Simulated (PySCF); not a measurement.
# C2H7FOSi: core binding energies at several levels of theory, part 2 of 4

PySCF 2.14.0. Atoms count from 0. The steps go on from the part before.

## (5) X-ray photoelectron lines: PBE0, X2C

Job settings and geometry (Å):

```
{"job": {"kind": "xps", "xc": "PBE0"}, "charge": 0, "multiplicity": 1}
O      1.638584     0.945402     1.133729
Si     1.389256    -0.178325    -0.067200
C     -0.396036    -0.801317    -0.010373
C     -1.407138     0.283094    -0.305727
F     -1.113503     1.425428     0.431259
H      0.876289     1.527300     1.241343
H      1.638289     0.384963    -1.433758
H      2.328441    -1.308830     0.173813
H     -0.576022    -1.237830     0.986843
H     -0.516011    -1.619036    -0.741829
H     -2.436153    -0.015161    -0.045415
H     -1.386318     0.566841    -1.371526
```

With the program's defaults for keys left out, this is: delta-SCF UKS PBE0, pcX-2 on the ionised atom, pcseg-1 elsewhere, spin-free X2C.

Log:

```text
ground state, core basis on atom 0 (O), 140 functions
  cycle   1  E = -545.20765467  |g| = 8.11e-01
  cycle   2  E = -545.02958996  |g| = 1.28e+00
  cycle   3  E = -545.32226260  |g| = 1.04e-01
  cycle   4  E = -545.32410750  |g| = 4.81e-02
  cycle   5  E = -545.32457446  |g| = 7.54e-03
  cycle   6  E = -545.32458395  |g| = 3.16e-03
  cycle   7  E = -545.32458463  |g| = 5.95e-04
  cycle   8  E = -545.32458536  |g| = 7.29e-05
  E(ground) = -545.32451576 Eh
hole in O 1s of atom 0
  cycle   1  E = -524.76156102  |g| = 2.23e+00
  cycle   2  E = -524.63246052  |g| = 1.98e+00
  cycle   3  E = -525.55145311  |g| = 2.62e-01
  cycle   4  E = -525.56838181  |g| = 6.87e-02
  cycle   5  E = -525.57020226  |g| = 2.07e-02
  cycle   6  E = -525.57036323  |g| = 4.25e-03
  cycle   7  E = -525.57036860  |g| = 2.29e-03
  cycle   8  E = -525.57037181  |g| = 5.08e-04
  cycle   9  E = -525.57037182  |g| = 1.87e-04
  E(ion) = -525.57048508 Eh   <S^2> = 0.7578   hole on atom = 1.000   binding energy = 537.535 eV
ground state, core basis on atom 1 (Si), 151 functions
  cycle   1  E = -545.36680712  |g| = 2.14e-01
  cycle   2  E = -545.36643348  |g| = 7.39e-02
  cycle   3  E = -545.36620070  |g| = 7.91e-02
  cycle   4  E = -545.36733684  |g| = 7.12e-03
  cycle   5  E = -545.36734365  |g| = 5.69e-04
  cycle   6  E = -545.36734293  |g| = 1.26e-04
  E(ground) = -545.36732197 Eh
hole in Si 1s of atom 1
  cycle   1  E = -476.49927711  |g| = 4.38e+00
  cycle   2  E = -476.97433464  |g| = 1.87e+00
  cycle   3  E = -477.41747373  |g| = 5.81e-01
  cycle   4  E = -477.53234101  |g| = 2.94e-01
  cycle   5  E = -477.56345624  |g| = 7.65e-02
  cycle   6  E = -477.56607797  |g| = 1.04e-02
  cycle   7  E = -477.56611973  |g| = 5.04e-03
  cycle   8  E = -477.56613284  |g| = 8.96e-04
  cycle   9  E = -477.56613341  |g| = 3.78e-04
  E(ion) = -477.56609729 Eh   <S^2> = 0.7518   hole on atom = 1.000   binding energy = 1844.965 eV
hole in Si 2p of atom 1
  cycle   1  E = -541.11199451  |g| = 1.22e+00
  cycle   2  E = -541.17748827  |g| = 9.07e-01
  cycle   3  E = -541.40933669  |g| = 2.21e-01
  cycle   4  E = -541.42681223  |g| = 9.45e-02
  cycle   5  E = -541.42986385  |g| = 2.37e-02
  cycle   6  E = -541.43012931  |g| = 4.63e-03
  cycle   7  E = -541.43014003  |g| = 1.04e-03
  cycle   8  E = -541.43014064  |g| = 4.90e-04
  E(ion) = -541.43011546 Eh   <S^2> = 0.7522   hole on atom = 1.002   binding energy = 107.137 eV
  2p3/2 = 106.910 eV   2p1/2 = 107.526 eV
ground state, core basis on atom 2 (C), 140 functions
  cycle   1  E = -545.29507405  |g| = 6.08e-02
  cycle   2  E = -545.29503712  |g| = 2.70e-02
  cycle   3  E = -545.29506781  |g| = 2.52e-02
  cycle   4  E = -545.29519215  |g| = 2.71e-03
  cycle   5  E = -545.29519444  |g| = 4.08e-04
  E(ground) = -545.29471455 Eh
hole in C 1s of atom 2
  cycle   1  E = -534.06825540  |g| = 1.52e+00
  cycle   2  E = -533.65106431  |g| = 1.65e+00
  cycle   3  E = -534.59509748  |g| = 2.94e-01
  cycle   4  E = -534.61953237  |g| = 1.66e-01
  cycle   5  E = -534.62891057  |g| = 2.75e-02
  cycle   6  E = -534.62919748  |g| = 8.48e-03
  cycle   7  E = -534.62922409  |g| = 2.86e-03
  cycle   8  E = -534.62922917  |g| = 1.27e-03
  cycle   9  E = -534.62923015  |g| = 4.79e-04
  E(ion) = -534.62881088 Eh   <S^2> = 0.7627   hole on atom = 1.000   binding energy = 290.234 eV
ground state, core basis on atom 3 (C), 140 functions
  cycle   1  E = -545.29673662  |g| = 6.08e-02
  cycle   2  E = -545.29670332  |g| = 2.59e-02
  cycle   3  E = -545.29675294  |g| = 2.10e-02
  cycle   4  E = -545.29683785  |g| = 2.89e-03
  cycle   5  E = -545.29683848  |g| = 2.30e-04
  E(ground) = -545.29661128 Eh
hole in C 1s of atom 3
  cycle   1  E = -533.98671475  |g| = 1.51e+00
  cycle   2  E = -531.37652698  |g| = 2.42e+00
  cycle   3  E = -534.22208313  |g| = 8.76e-01
  cycle   4  E = -534.47574854  |g| = 3.56e-01
  cycle   5  E = -534.52385021  |g| = 1.11e-01
  cycle   6  E = -534.52812346  |g| = 3.26e-02
  cycle   7  E = -534.52846071  |g| = 1.21e-02
  cycle   8  E = -534.52851998  |g| = 2.31e-03
  cycle   9  E = -534.52852449  |g| = 8.93e-04
  cycle  10  E = -534.52852577  |g| = 4.03e-04
  E(ion) = -534.52823374 Eh   <S^2> = 0.7651   hole on atom = 1.000   binding energy = 293.022 eV
ground state, core basis on atom 4 (F), 140 functions
  cycle   1  E = -545.34351473  |g| = 1.10e-01
  cycle   2  E = -545.34334100  |g| = 4.82e-02
  cycle   3  E = -545.34335868  |g| = 4.75e-02
  cycle   4  E = -545.34367906  |g| = 9.00e-04
  cycle   5  E = -545.34368069  |g| = 2.89e-04
  E(ground) = -545.34362534 Eh
hole in F 1s of atom 4
  cycle   1  E = -519.01702013  |g| = 2.60e+00
  cycle   2  E = -519.07497234  |g| = 2.04e+00
  cycle   3  E = -519.89320210  |g| = 2.85e-01
  cycle   4  E = -519.90957825  |g| = 1.36e-01
  cycle   5  E = -519.91819343  |g| = 2.13e-02
  cycle   6  E = -519.91832526  |g| = 1.07e-02
  cycle   7  E = -519.91837089  |g| = 1.66e-03
  cycle   8  E = -519.91837119  |g| = 5.06e-04
  cycle   9  E = -519.91837205  |g| = 2.05e-04
  E(ion) = -519.91828323 Eh   <S^2> = 0.7555   hole on atom = 1.000   binding energy = 691.859 eV
```

Wall time 37 s (1 thread of Arm Neoverse V1, shared host); peak memory 0.54 GiB.

Binding energies by hole, beside the orbital energy of the ground state; the difference holds orbital relaxation and, for a density functional, its self-interaction error:

```tsv
hole	stands for	environment	ΔSCF (eV; 2p as the shell's mean)	−ε (eV)	⟨S²⟩
O1s on O0	O0	oxygen bonded to Si, H	537.53	522.7	0.758
Si1s on Si1	Si1	silicon bonded to C, O, 2 H	1844.97	1807.0	0.752
Si2p on Si1	Si1	silicon bonded to C, O, 2 H	107.12	99.8	0.752
C1s on C2	C2	sp3 CH2 bonded to Si	290.23	278.5	0.763
C1s on C3	C3	sp3 CH2 bonded to F	293.02	280.8	0.765
F1s on F4	F4	fluorine on an sp3 carbon	691.86	674.6	0.755
```

With the spin-orbit splitting: Si1 2p3/2 106.91, 2p1/2 107.53 eV. The table gives each 2p level as the mean over the whole 2p shell (two parts 2p3/2, one part 2p1/2), which differs a little from the single hole in the log.

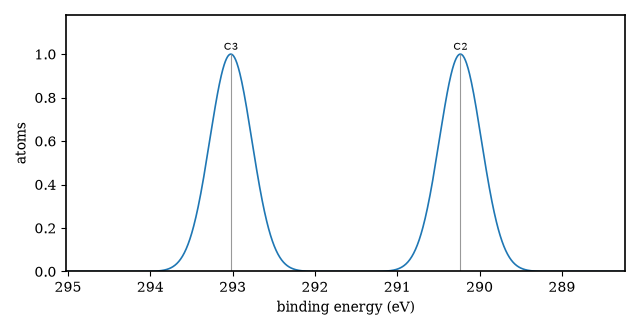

The C1s photoelectron lines, weighted by the number of atoms. Lines are broadened to a width of 0.60 eV (Gaussian).

## (6) Core-electron binding energies: PBE, X2C

Same as in step 5 but for these lines:

```diff
@@ -1,2 +1,2 @@
-{"job": {"kind": "xps", "xc": "PBE0"}, "charge": 0, "multiplicity": 1}
+{"job": {"kind": "xps", "xc": "PBE"}, "charge": 0, "multiplicity": 1}
 O      1.638584     0.945402     1.133729
```

Method: delta-SCF UKS PBE, pcX-2 on the ionised atom, pcseg-1 elsewhere, spin-free X2C.

Log:

```text
ground state, core basis on atom 0 (O), 140 functions
  cycle   1  E = -545.12225220  |g| = 9.50e-01
  cycle   2  E = -544.44253640  |g| = 2.05e+00
  cycle   3  E = -545.27082752  |g| = 2.52e-01
  cycle   4  E = -545.28288851  |g| = 1.21e-01
  cycle   5  E = -545.28596390  |g| = 2.25e-02
  cycle   6  E = -545.28609031  |g| = 7.86e-03
  cycle   7  E = -545.28610022  |g| = 3.25e-03
  cycle   8  E = -545.28610058  |g| = 4.52e-04
  E(ground) = -545.28594224 Eh
hole in O 1s of atom 0
  cycle   1  E = -524.73086855  |g| = 2.24e+00
  cycle   2  E = -523.88505171  |g| = 2.47e+00
  cycle   3  E = -525.45757179  |g| = 4.91e-01
  cycle   4  E = -525.49778686  |g| = 3.49e-01
  cycle   5  E = -525.53950279  |g| = 8.76e-02
  cycle   6  E = -525.54167390  |g| = 3.17e-02
  cycle   7  E = -525.54214315  |g| = 5.34e-03
  cycle   8  E = -525.54215668  |g| = 1.70e-03
  cycle   9  E = -525.54215837  |g| = 4.95e-04
  E(ion) = -525.54226197 Eh   <S^2> = 0.7563   hole on atom = 1.000   binding energy = 537.253 eV
ground state, core basis on atom 1 (Si), 151 functions
  cycle   1  E = -545.32905095  |g| = 2.72e-01
  cycle   2  E = -545.32814094  |g| = 9.59e-02
  cycle   3  E = -545.32602353  |g| = 1.39e-01
  cycle   4  E = -545.32957689  |g| = 1.91e-02
  cycle   5  E = -545.32963828  |g| = 2.02e-03
  cycle   6  E = -545.32963862  |g| = 3.58e-04
  E(ground) = -545.32955896 Eh
hole in Si 1s of atom 1
  cycle   1  E = -476.49590727  |g| = 4.42e+00
  cycle   2  E = -476.41189571  |g| = 2.37e+00
  cycle   3  E = -477.08072247  |g| = 9.89e-01
  cycle   4  E = -477.44943434  |g| = 5.57e-01
  cycle   5  E = -477.54756454  |g| = 2.26e-01
  cycle   6  E = -477.57146937  |g| = 4.17e-02
  cycle   7  E = -477.57207279  |g| = 2.23e-02
  cycle   8  E = -477.57232559  |g| = 5.20e-03
  cycle   9  E = -477.57233401  |g| = 1.77e-03
  cycle  10  E = -477.57233526  |g| = 4.12e-04
  E(ion) = -477.57224797 Eh   <S^2> = 0.7514   hole on atom = 1.000   binding energy = 1843.770 eV
hole in Si 2p of atom 1
  cycle   1  E = -541.08426584  |g| = 1.23e+00
  cycle   2  E = -540.86959140  |g| = 1.25e+00
  cycle   3  E = -541.33752869  |g| = 3.88e-01
  cycle   4  E = -541.39245831  |g| = 1.85e-01
  cycle   5  E = -541.40392376  |g| = 5.69e-02
  cycle   6  E = -541.40546416  |g| = 1.70e-02
  cycle   7  E = -541.40561357  |g| = 2.87e-03
  cycle   8  E = -541.40561658  |g| = 1.42e-03
  cycle   9  E = -541.40561686  |g| = 4.47e-04
  E(ion) = -541.40554185 Eh   <S^2> = 0.7514   hole on atom = 1.002   binding energy = 106.778 eV
  2p3/2 = 106.543 eV   2p1/2 = 107.167 eV
ground state, core basis on atom 2 (C), 140 functions
  cycle   1  E = -545.25668803  |g| = 7.68e-02
  cycle   2  E = -545.25635442  |g| = 5.03e-02
  cycle   3  E = -545.25641341  |g| = 4.98e-02
  cycle   4  E = -545.25689854  |g| = 8.07e-03
  cycle   5  E = -545.25691634  |g| = 1.33e-03
  cycle   6  E = -545.25691596  |g| = 3.70e-04
  E(ground) = -545.25627141 Eh
hole in C 1s of atom 2
  cycle   1  E = -534.04318676  |g| = 1.53e+00
  cycle   2  E = -532.93136920  |g| = 2.13e+00
  cycle   3  E = -534.52248863  |g| = 4.58e-01
  cycle   4  E = -534.54787619  |g| = 4.00e-01
  cycle   5  E = -534.60387188  |g| = 6.68e-02
  cycle   6  E = -534.60536617  |g| = 3.39e-02
  cycle   7  E = -534.60575354  |g| = 5.58e-03
  cycle   8  E = -534.60576499  |g| = 1.84e-03
  cycle   9  E = -534.60576674  |g| = 4.60e-04
  E(ion) = -534.60520585 Eh   <S^2> = 0.7605   hole on atom = 1.000   binding energy = 289.830 eV
ground state, core basis on atom 3 (C), 140 functions
  cycle   1  E = -545.25837557  |g| = 7.56e-02
  cycle   2  E = -545.25812501  |g| = 4.46e-02
  cycle   3  E = -545.25816124  |g| = 4.35e-02
  cycle   4  E = -545.25850270  |g| = 6.86e-03
  cycle   5  E = -545.25851193  |g| = 7.16e-04
  cycle   6  E = -545.25851155  |g| = 2.88e-04
  E(ground) = -545.25820359 Eh
hole in C 1s of atom 3
  cycle   1  E = -533.96488044  |g| = 1.52e+00
  cycle   2  E = -530.52818744  |g| = 2.81e+00
  cycle   3  E = -534.05513211  |g| = 1.07e+00
  cycle   4  E = -534.41773299  |g| = 4.90e-01
  cycle   5  E = -534.49999635  |g| = 1.58e-01
  cycle   6  E = -534.50671079  |g| = 7.83e-02
  cycle   7  E = -534.50880959  |g| = 1.84e-02
  cycle   8  E = -534.50895550  |g| = 3.42e-03
  cycle   9  E = -534.50896295  |g| = 8.95e-04
  cycle  10  E = -534.50896323  |g| = 4.28e-04
  E(ion) = -534.50857165 Eh   <S^2> = 0.7621   hole on atom = 1.000   binding energy = 292.512 eV
ground state, core basis on atom 4 (F), 140 functions
  cycle   1  E = -545.30515489  |g| = 1.38e-01
  cycle   2  E = -545.30447315  |g| = 7.85e-02
  cycle   3  E = -545.30416093  |g| = 9.15e-02
  cycle   4  E = -545.30538165  |g| = 1.25e-03
  cycle   5  E = -545.30538217  |g| = 4.40e-04
  E(ground) = -545.30528044 Eh
hole in F 1s of atom 4
  cycle   1  E = -518.98459481  |g| = 2.61e+00
  cycle   2  E = -517.10983505  |g| = 2.78e+00
  cycle   3  E = -519.16111598  |g| = 1.20e+00
  cycle   4  E = -519.82004582  |g| = 4.55e-01
  cycle   5  E = -519.86483008  |g| = 2.43e-01
  cycle   6  E = -519.88605941  |g| = 8.65e-02
  cycle   7  E = -519.88925698  |g| = 6.79e-03
  cycle   8  E = -519.88928001  |g| = 2.32e-03
  cycle   9  E = -519.88928378  |g| = 5.78e-04
  cycle  10  E = -519.88928364  |g| = 2.24e-04
  E(ion) = -519.88914136 Eh   <S^2> = 0.7545   hole on atom = 1.000   binding energy = 691.608 eV
```

It took 21 s on 1 thread of Arm Neoverse V1, shared host; peak memory 0.54 GiB.

Binding energies by hole, beside the orbital energy of the ground state; the difference holds orbital relaxation and, for a density functional, its self-interaction error:

```tsv
hole	stands for	environment	ΔSCF (eV; 2p as the shell's mean)	−ε (eV)	⟨S²⟩
O1s on O0	O0	oxygen bonded to Si, H	537.25	510.3	0.756
Si1s on Si1	Si1	silicon bonded to C, O, 2 H	1843.77	1783.7	0.751
Si2p on Si1	Si1	silicon bonded to C, O, 2 H	106.75	94.3	0.751
C1s on C2	C2	sp3 CH2 bonded to Si	289.83	269.3	0.760
C1s on C3	C3	sp3 CH2 bonded to F	292.51	271.4	0.762
F1s on F4	F4	fluorine on an sp3 carbon	691.61	660.6	0.754
```

With the spin-orbit splitting: Si1 2p3/2 106.54, 2p1/2 107.17 eV. The table gives each 2p level as the mean over the whole 2p shell (two parts 2p3/2, one part 2p1/2), which differs a little from the single hole in the log.

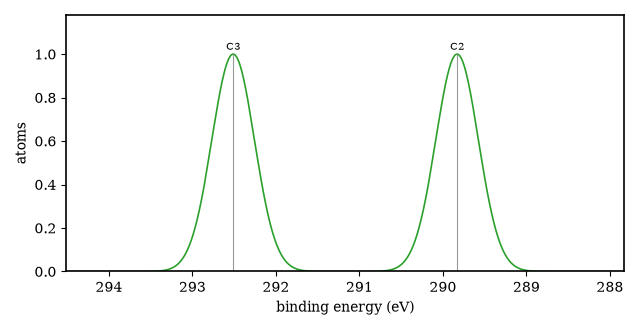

The C1s photoelectron lines, weighted by the number of atoms. Lines are broadened to a width of 0.60 eV (Gaussian).

## (7) Core holes by ΔSCF: HF, X2C

Same as in step 6 but for these lines:

```diff
@@ -1,2 +1,2 @@
-{"job": {"kind": "xps", "xc": "PBE"}, "charge": 0, "multiplicity": 1}
+{"job": {"kind": "xps", "xc": "HF"}, "charge": 0, "multiplicity": 1}
 O      1.638584     0.945402     1.133729
```

With the program's defaults for keys left out, this is: delta-SCF UKS HF, pcX-2 on the ionised atom, pcseg-1 elsewhere, spin-free X2C.

Log:

```text
ground state, core basis on atom 0 (O), 140 functions
  cycle   1  E = -543.64386566  |g| = 7.07e-01
  cycle   2  E = -543.72939897  |g| = 4.27e-01
  cycle   3  E = -543.76068884  |g| = 6.13e-02
  cycle   4  E = -543.76187068  |g| = 1.37e-02
  cycle   5  E = -543.76193437  |g| = 3.56e-03
  cycle   6  E = -543.76193862  |g| = 1.06e-03
  cycle   7  E = -543.76193908  |g| = 4.24e-04
  E(ground) = -543.76193908 Eh
hole in O 1s of atom 0
  cycle   1  E = -523.20215948  |g| = 2.20e+00
  cycle   2  E = -523.73802623  |g| = 1.13e+00
  cycle   3  E = -524.00125422  |g| = 9.64e-02
  cycle   4  E = -524.00385628  |g| = 1.98e-02
  cycle   5  E = -524.00419312  |g| = 9.90e-03
  cycle   6  E = -524.00429886  |g| = 3.52e-03
  cycle   7  E = -524.00431269  |g| = 1.12e-03
  cycle   8  E = -524.00431411  |g| = 4.00e-04
  E(ion) = -524.00431411 Eh   <S^2> = 0.7677   hole on atom = 1.000   binding energy = 537.632 eV
ground state, core basis on atom 1 (Si), 151 functions
  cycle   1  E = -543.80453421  |g| = 8.16e-02
  cycle   2  E = -543.80490714  |g| = 2.49e-02
  cycle   3  E = -543.80499415  |g| = 1.06e-02
  cycle   4  E = -543.80501528  |g| = 8.85e-04
  cycle   5  E = -543.80501568  |g| = 2.88e-04
  E(ground) = -543.80501568 Eh
hole in Si 1s of atom 1
  cycle   1  E = -474.84818030  |g| = 4.32e+00
  cycle   2  E = -475.78534480  |g| = 1.00e+00
  cycle   3  E = -475.88286963  |g| = 1.09e-01
  cycle   4  E = -475.88614350  |g| = 4.41e-02
  cycle   5  E = -475.88689290  |g| = 8.23e-03
  cycle   6  E = -475.88694884  |g| = 3.24e-03
  cycle   7  E = -475.88696616  |g| = 1.59e-03
  cycle   8  E = -475.88697211  |g| = 7.52e-04
  cycle   9  E = -475.88697341  |g| = 3.47e-04
  E(ion) = -475.88697341 Eh   <S^2> = 0.7543   hole on atom = 1.000   binding energy = 1848.144 eV
hole in Si 2p of atom 1
  cycle   1  E = -539.56313829  |g| = 1.21e+00
  cycle   2  E = -539.84177979  |g| = 4.02e-01
  cycle   3  E = -539.87235509  |g| = 4.87e-02
  cycle   4  E = -539.87327702  |g| = 2.44e-02
  cycle   5  E = -539.87358833  |g| = 7.37e-03
  cycle   6  E = -539.87366723  |g| = 3.71e-03
  cycle   7  E = -539.87369882  |g| = 1.63e-03
  cycle   8  E = -539.87370581  |g| = 6.06e-04
  cycle   9  E = -539.87370652  |g| = 2.26e-04
  E(ion) = -539.87370652 Eh   <S^2> = 0.7601   hole on atom = 1.002   binding energy = 106.976 eV
  2p3/2 = 106.784 eV   2p1/2 = 107.379 eV
ground state, core basis on atom 2 (C), 140 functions
  cycle   1  E = -543.73098471  |g| = 3.10e-02
  cycle   2  E = -543.73114157  |g| = 6.22e-03
  cycle   3  E = -543.73115218  |g| = 3.33e-03
  cycle   4  E = -543.73115473  |g| = 6.33e-04
  cycle   5  E = -543.73115494  |g| = 2.16e-04
  E(ground) = -543.73115494 Eh
hole in C 1s of atom 2
  cycle   1  E = -532.49570422  |g| = 1.50e+00
  cycle   2  E = -532.84916283  |g| = 7.78e-01
  cycle   3  E = -533.04853615  |g| = 1.08e-01
  cycle   4  E = -533.05323228  |g| = 2.67e-02
  cycle   5  E = -533.05372668  |g| = 1.56e-02
  cycle   6  E = -533.05411026  |g| = 8.16e-03
  cycle   7  E = -533.05427309  |g| = 2.60e-03
  cycle   8  E = -533.05428629  |g| = 9.38e-04
  cycle   9  E = -533.05428749  |g| = 3.66e-04
  E(ion) = -533.05428749 Eh   <S^2> = 0.7837   hole on atom = 1.000   binding energy = 290.532 eV
ground state, core basis on atom 3 (C), 140 functions
  cycle   1  E = -543.73245821  |g| = 3.06e-02
  cycle   2  E = -543.73257263  |g| = 6.26e-03
  cycle   3  E = -543.73258116  |g| = 2.58e-03
  cycle   4  E = -543.73258278  |g| = 5.26e-04
  cycle   5  E = -543.73258289  |g| = 2.29e-04
  E(ground) = -543.73258289 Eh
hole in C 1s of atom 3
  cycle   1  E = -532.40005974  |g| = 1.48e+00
  cycle   2  E = -532.73443774  |g| = 7.97e-01
  cycle   3  E = -532.93147806  |g| = 1.49e-01
  cycle   4  E = -532.93934957  |g| = 4.66e-02
  cycle   5  E = -532.94040003  |g| = 1.89e-02
  cycle   6  E = -532.94102659  |g| = 1.20e-02
  cycle   7  E = -532.94146248  |g| = 5.53e-03
  cycle   8  E = -532.94155292  |g| = 2.81e-03
  cycle   9  E = -532.94157238  |g| = 1.62e-03
  cycle  10  E = -532.94157939  |g| = 7.53e-04
  cycle  11  E = -532.94158070  |g| = 3.16e-04
  E(ion) = -532.94158070 Eh   <S^2> = 0.8004   hole on atom = 1.000   binding energy = 293.638 eV
ground state, core basis on atom 4 (F), 140 functions
  cycle   1  E = -543.78130165  |g| = 3.86e-02
  cycle   2  E = -543.78139164  |g| = 8.98e-03
  cycle   3  E = -543.78140194  |g| = 4.80e-03
  cycle   4  E = -543.78140525  |g| = 5.68e-04
  cycle   5  E = -543.78140542  |g| = 1.75e-04
  E(ground) = -543.78140542 Eh
hole in F 1s of atom 4
  cycle   1  E = -517.46297543  |g| = 2.56e+00
  cycle   2  E = -518.13033930  |g| = 1.17e+00
  cycle   3  E = -518.35419837  |g| = 8.31e-02
  cycle   4  E = -518.35600282  |g| = 1.85e-02
  cycle   5  E = -518.35621848  |g| = 8.83e-03
  cycle   6  E = -518.35627262  |g| = 2.85e-03
  cycle   7  E = -518.35627891  |g| = 1.02e-03
  cycle   8  E = -518.35627963  |g| = 4.12e-04
  E(ion) = -518.35627963 Eh   <S^2> = 0.7615   hole on atom = 1.000   binding energy = 691.853 eV
```

Wall time 19 s (1 thread of Arm Neoverse V1, shared host); peak memory 0.54 GiB.

The holes in one table. −ε is the ground-state orbital energy:

```tsv
hole	stands for	environment	ΔSCF (eV; 2p as the shell's mean)	−ε (eV)	⟨S²⟩
O1s on O0	O0	oxygen bonded to Si, H	537.63	559.5	0.768
Si1s on Si1	Si1	silicon bonded to C, O, 2 H	1848.14	1876.4	0.754
Si2p on Si1	Si1	silicon bonded to C, O, 2 H	106.98	115.4	0.760
C1s on C2	C2	sp3 CH2 bonded to Si	290.53	305.7	0.784
C1s on C3	C3	sp3 CH2 bonded to F	293.64	308.4	0.800
F1s on F4	F4	fluorine on an sp3 carbon	691.85	716.2	0.761
```

With the spin-orbit splitting: Si1 2p3/2 106.78, 2p1/2 107.38 eV. The table gives each 2p level as the mean over the whole 2p shell (two parts 2p3/2, one part 2p1/2), which differs a little from the single hole in the log.

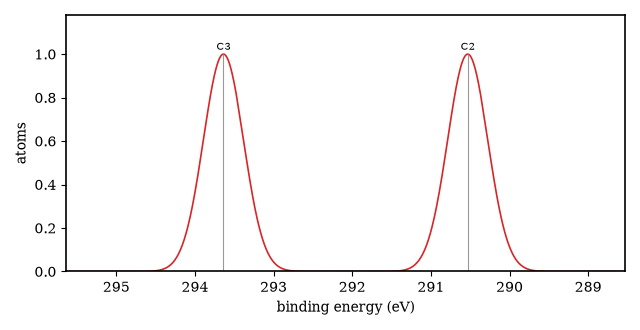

The C1s photoelectron lines, weighted by the number of atoms. Lines are broadened to a width of 0.60 eV (Gaussian).

(Continued in part 3 of 4.)
